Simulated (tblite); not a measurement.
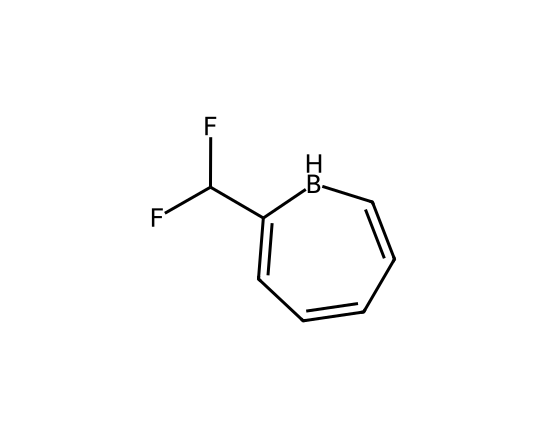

Source: calculation with tblite.

Write the SMILES.

FC(F)C1=CC=CC=CB1

Give the formula, hydrogens included.

C7H7BF2.

The GFN2-xTB harmonic vibrations run behind this (17 atoms in its input) took 0.44 s on one thread of AMD EPYC 9R45, with a peak memory of 0.18 GiB. The host was shared with other jobs.
